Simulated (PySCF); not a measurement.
## Excited-state calculation, with input and output: C4H9FSi

System: C4H9FSi.
Method: TDA B97-D/aug-pcSseg-1, vertical, gas phase, core orbitals frozen in the response (PySCF 2.14.0).

The run did not end well. The geometry comes from this level: GFN2-xTB, altered.

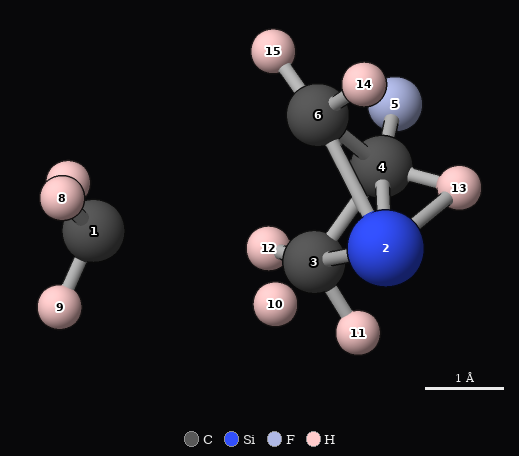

The input geometry (ball-and-stick view, seen at a tilt; atoms are numbered from 1 in the order of the input). Sticks are drawn by distance; a stretched bond gets none, so the picture shows separate pieces.

The input:
```
{"job": {"kind": "uv", "xc": "B97-D", "basis": "aug-pcSseg-1", "nstates": 3, "ntriplets": 5, "tda": true, "scf": {"max_cycle": 5}}, "charge": 0, "multiplicity": 1}
C      2.273109    -0.067108    -0.256066
Si    -1.035513     0.482730     1.501712
C     -0.766764     1.123946    -0.329235
C     -1.730700    -0.032991    -0.044735
F     -2.464504    -0.404056    -1.153550
C     -0.746854    -1.117087     0.408708
H      2.135413    -0.405513    -1.278735
H      2.866190    -0.811973     0.264310
H      2.850952     0.850932    -0.282977
H      0.783127     0.666946     2.007458
H     -1.122682     2.090892     0.013738
H     -0.586908     1.197030    -1.399893
H     -2.463811     0.214918     0.728062
H     -1.090267    -1.696472     1.260587
H     -0.559512    -1.809286    -0.409754
```

The first line tells a small driver script what to run in PySCF; the rest is the geometry in Å.

Run on 1 CPU thread, shared host.

Launch command:
```bash
OMP_NUM_THREADS=1 python <driver script> task.json out
```

What the program printed:
```
final grid: 116712 points
cycle   1  E = -546.0996565964  dE =  1.086e+00  |g| = 1.125e+00  |ddm| = 7.870e+00
cycle   2  E = -536.3308177925  dE =  9.769e+00  |g| = 3.995e+00  |ddm| = 4.694e+01
cycle   3  E = -545.9640145936  dE = -9.633e+00  |g| = 1.033e+00  |ddm| = 4.630e+01
cycle   4  E = -545.9644215848  dE = -4.070e-04  |g| = 1.102e+00  |ddm| = 5.620e+00
cycle   5  E = -546.3292207982  dE = -3.648e-01  |g| = 5.343e-01  |ddm| = 1.606e+00
SCF not converged, last energy = -546.3292207982
```

Outcome:

| quantity | value |
| --- | --- |
| outcome | not converged |
| total energy | −546.329221 hartree |
| HOMO | −5.39 eV |
| LUMO | −3.13 eV |
| dipole moment | 13.96 D |
| wall time | 17 s |
| peak memory | 0.65 GiB |

Some settings of this run were drawn to be unusual or wrong. The run did not converge. At least one of its steps failed, so the values that rest on that step are not results.

Hardware: one thread of Arm Neoverse V1. The machine was shared with other jobs.
